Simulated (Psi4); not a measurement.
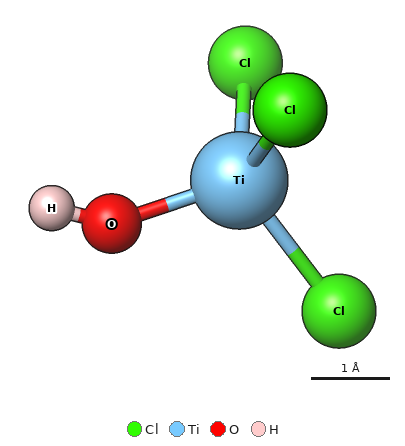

Figure 1. The input geometry (ball-and-stick view, seen at a tilt). Sticks mark near contacts. Bond lengths as drawn: Cl–Ti 2.18 Å, H–O 0.81 Å and O–Ti 1.74 Å.

# Single-point calculation of TiHCl₃O

TiHCl₃O, SMILES Cl[Ti](Cl)(Cl)O, computed with wB97X-D/def2-SVP, RKS (Psi4 1.11).

Input (job.in)
```
memory 1600 mb

molecule {
  0 1
  Cl
  Ti 1 2.178993
  Cl 2 2.178883 1 108.52943
  Cl 2 2.17971 3 110.27077 1 -120.8943
  O 2 1.744728 3 109.12654 1 118.83634
  H 5 0.8142 2 146.86827 3 -58.12788
  symmetry c1
}

set {
  basis def2-SVP
  reference rks
}

e = energy('wb97x-d')
```

Command:
```bash
psi4 -n 1 job.in job.out
```

Output
```
Psi4 1.11 release

   => Loading Basis Set <=

    Name: DEF2-SVP
    Role: ORBITAL
    Keyword: BASIS

   => WB97X-D: Empirical Dispersion <=

    Chai and Head-Gordon Dispersion Correction

        s6 =       1.000000

         ---------------------------------------------------------
                                   SCF
                              RKS Reference
                        1 Threads,   1525 MiB Core
         ---------------------------------------------------------

  ==> Geometry <==

    Molecular point group: c1
    Full point group: C1

    Geometry (in Angstrom), charge = 0, multiplicity = 1:

       Center              X                  Y                   Z               Mass
    ------------   -----------------  -----------------  -----------------  -----------------
         CL          -0.211847142453     0.129631653079    -2.085843623693    34.968852682000
         TI          -0.211847142453     0.129631653079     0.093149376307    47.947941980000
         CL          -0.211847142453    -1.936299242849     0.785580355496    34.968852682000
         CL           1.542752419703     1.179299528047     0.848605141288    34.968852682000
         O           -1.655859547247     0.924325372386     0.665308323872    15.994914619570
         H           -2.469885549097     0.930979986716     0.680768738483     1.007825032230

  Running in c1 symmetry.

  Rotational constants: A =      0.05341  B =      0.05231  C =      0.03795 [cm^-1]
  Rotational constants: A =   1601.31746  B =   1568.15079  C =   1137.61194 [MHz]
  Nuclear repulsion =  538.945915870203180

  Charge       = 0
  Multiplicity = 1
  Electrons    = 82
  Nalpha       = 41
  Nbeta        = 41

  ==> Algorithm <==

  SCF Algorithm Type is DF.
  DIIS enabled.
  MOM disabled.
  Fractional occupation disabled.
  Guess Type is SAD.
  Energy threshold   = 1.00e-06
  Density threshold  = 1.00e-06
  Integral threshold = 1.00e-12

  ==> Primary Basis <==

  Basis Set: DEF2-SVP
    Blend: DEF2-SVP
    Number of shells: 44
    Number of basis functions: 104
    Number of Cartesian functions: 113
    Spherical Harmonics?: true
    Max angular momentum: 3

  ==> DFT Potential <==

   => LibXC <=

    Version 7.1.2

   => Composite Functional: WB97X-D <=

    wB97X-D Hyb-GGA Exchange-Correlation Functional

    Deriv               =              1
    GGA                 =           TRUE
    Meta                =          FALSE

    Exchange Hybrid     =           TRUE
    MP2 Hybrid          =          FALSE

   => Exchange-Correlation Functionals <=

    1.0000   wB97X-D range-separated functional

   => Exact (HF) Exchange <=

    0.7780            HF,LR [omega = 0.2000]
    0.2220               HF

   => LibXC Density Thresholds  <==

    XC_HYB_GGA_XC_WB97X_D:  1.00E-14

   => Molecular Quadrature <=

    Radial Scheme          =       TREUTLER
    Pruning Scheme         =           NONE
    Nuclear Scheme         =       TREUTLER

    Blocking Scheme        =         OCTREE
    BS radius alpha        =              1
    Pruning alpha          =              1
    Radial Points          =             75
    Spherical Points       =            302
    Total Points           =         130697
    Total Blocks           =           1079
    Max Points             =            256
    Max Functions          =             96
    Weights Tolerance      =       1.00E-15

   => Loading Basis Set <=

    Name: (DEF2-SVP AUX)
    Role: JKFIT
    Keyword: DF_BASIS_SCF

  ==> Integral Setup <==

  DFHelper Memory: AOs need 0.178 GiB; user supplied 0.859 GiB.
  SCF_SUBTYPE=INCORE selected. In-core MEM_DF algorithm will be used.
  Using in-core AOs.

  ==> MemDFJK: Density-Fitted J/K Matrices <==

    J tasked:                   Yes
    K tasked:                   Yes
    wK tasked:                  Yes
    Omega:                2.000E-01
    Memory [MiB]:               879
    Algorithm:                 Core
    Schwarz Cutoff:           1E-12
    Mask sparsity (%):       4.9741
    Fitting Condition:        1E-10

   => Auxiliary Basis Set <=

  Basis Set: (DEF2-SVP AUX)
    Blend: DEF2-UNIVERSAL-JKFIT
    Number of shells: 203
    Number of basis functions: 743
    Number of Cartesian functions: 955
    Spherical Harmonics?: true
    Max angular momentum: 6

  Cached 100.0% of DFT collocation blocks in 0.259 [GiB].

  Minimum eigenvalue in the overlap matrix is 1.6488573421E-02.
  Reciprocal condition number of the overlap matrix is 4.1712813965E-03.
    Using symmetric orthogonalization.

  ==> Pre-Iterations <==

  SCF Guess: Superposition of Atomic Densities via on-the-fly atomic UHF (no occupation information).

   -------------------------
    Irrep   Nso     Nmo
   -------------------------
     A        104     104
   -------------------------
    Total     104     104
   -------------------------

  ==> Iterations <==

                           Total Energy        Delta E     RMS |[F,P]|

   @DF-RKS iter SAD: -2304.44813193127266   -2.30445e+03   0.00000e+00
   @DF-RKS iter   1: -2305.02007155185447   -5.71940e-01   9.01231e-03 ADIIS/DIIS
   @DF-RKS iter   2: -2296.27012417105925    8.74995e+00   4.81494e-02 ADIIS/DIIS
   @DF-RKS iter   3: -2305.17760120299863   -8.90748e+00   8.52353e-03 ADIIS/DIIS
   @DF-RKS iter   4: -2305.47338848605068   -2.95787e-01   1.47266e-03 ADIIS/DIIS
   @DF-RKS iter   5: -2305.48185299040688   -8.46450e-03   4.87510e-04 ADIIS/DIIS
   @DF-RKS iter   6: -2305.48310169179558   -1.24870e-03   1.26435e-04 ADIIS/DIIS
   @DF-RKS iter   7: -2305.48320054249098   -9.88507e-05   1.48056e-05 DIIS
   @DF-RKS iter   8: -2305.48320384523959   -3.30275e-06   7.43016e-06 DIIS
   @DF-RKS iter   9: -2305.48320472729256   -8.82053e-07   3.35092e-06 DIIS
   @DF-RKS iter  10: -2305.48320489031175   -1.63019e-07   8.28374e-07 DIIS
  Energy and wave function converged.

  ==> Post-Iterations <==

   Electrons on quadrature grid:
      Ntotal   =   82.0000108051 ; deviation = 1.081e-05

    Orbital Energies [Eh]
    ---------------------

    Doubly Occupied:

       1A   -179.224730     2A   -101.685454     3A   -101.685271
       4A   -101.682655     5A    -20.197130     6A    -19.301870
       7A    -16.898120     8A    -16.897593     9A    -16.897522
      10A     -9.594005    11A     -9.593828    12A     -9.591241
      13A     -7.343416    14A     -7.343246    15A     -7.340739
      16A     -7.340365    17A     -7.340196    18A     -7.340110
      19A     -7.339931    20A     -7.337654    21A     -7.337208
      22A     -2.599650    23A     -1.707069    24A     -1.699702
      25A     -1.699173    26A     -1.147079    27A     -0.918315
      28A     -0.909920    29A     -0.908031    30A     -0.665439
      31A     -0.498028    32A     -0.495499    33A     -0.476918
      34A     -0.469696    35A     -0.467773    36A     -0.449493
      37A     -0.445870    38A     -0.441267    39A     -0.413371
      40A     -0.412431    41A     -0.403773

    Virtual:

      42A     -0.059851    43A     -0.056541    44A     -0.032977
      45A     -0.028098    46A     -0.014482    47A      0.054240
      48A      0.179431    49A      0.229743    50A      0.256115
      51A      0.256296    52A      0.282054    53A      0.551981
      54A      0.557468    55A      0.611063    56A      0.616550
      57A      0.617064    58A      0.683124    59A      0.683941
      60A      0.734545    61A      0.773084    62A      0.798902
      63A      0.803965    64A      0.820900    65A      0.830288
      66A      0.834224    67A      0.845136    68A      0.848475
      69A      0.849055    70A      0.849654    71A      0.859787
      72A      0.902810    73A      0.903485    74A      0.959409
      75A      1.000205    76A      1.005815    77A      1.005979
      78A      1.023621    79A      1.031168    80A      1.058841
      81A      1.075807    82A      1.082432    83A      1.120503
      84A      1.176765    85A      1.288709    86A      1.330237
      87A      1.368318    88A      1.404853    89A      1.422359
      90A      1.497427    91A      1.533401    92A      1.663689
      93A      1.719189    94A      1.738944    95A      1.797610
      96A      1.821779    97A      1.825524    98A      1.934626
      99A      2.653877   100A      2.758420   101A      2.768858
     102A      3.211126   103A      3.227972   104A      4.048731

    Final Occupation by Irrep:
              A
    DOCC [    41 ]
    NA   [    41 ]
    NB   [    41 ]

  @DF-RKS Final Energy: -2305.48320489031175

   => Energetics <=

    Nuclear Repulsion Energy =            538.9459158702031800
    One-Electron Energy =               -4247.3268954850254886
    Two-Electron Energy =                1502.3574473746382409
    DFT Exchange-Correlation Energy =     -99.4575677153470252
    Empirical Dispersion Energy =          -0.0021049347802425
    VV10 Nonlocal Energy =                  0.0000000000000000
    Total Energy =                      -2305.4832048903112991

Computation Completed

Properties will be evaluated at   0.000000,   0.000000,   0.000000 [a0]

Properties computed using the SCF density matrix

 Multipole Moments:

 ------------------------------------------------------------------------------------
     Multipole            Electronic (a.u.)      Nuclear  (a.u.)        Total (a.u.)
 ------------------------------------------------------------------------------------

 L = 1.  Multiply by 2.5417464519 to convert [e a0] to [Debye]
 Dipole X            :          1.6459980           -2.5575757           -0.9115777
 Dipole Y            :         -0.7795331            0.9679598            0.1884267
 Dipole Z            :         -0.5630647            0.7073877            0.1443230
 Magnitude           :                                                    0.9419701

 ------------------------------------------------------------------------------------

	total time  =         10 seconds =       0.17 minutes

    Psi4 run time: 0:00:10.01
```

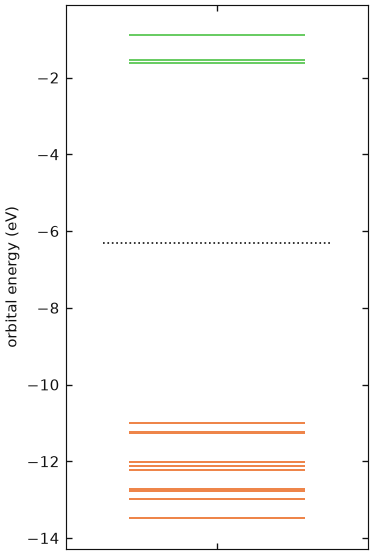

Figure 2. Orbital energies near the frontier; the dotted line parts filled from empty levels, and levels within 0.02 eV of each other stand side by side. Highest filled −10.99 eV, lowest empty −1.63 eV, 9.36 eV apart.

Key numbers

```csv
quantity,value
outcome,converged
total energy,−2305.483205 hartree
dispersion energy,−0.002105 hartree
basis functions,104
HOMO,−10.99 eV
LUMO,−1.63 eV
dipole moment,2.39 D
hardware,"1 thread of Intel Xeon @ 2.50GHz (Skylake/Cascade Lake), 176 GiB of memory available, shared host"
wall time,12 s
peak memory,0.69 GiB
```
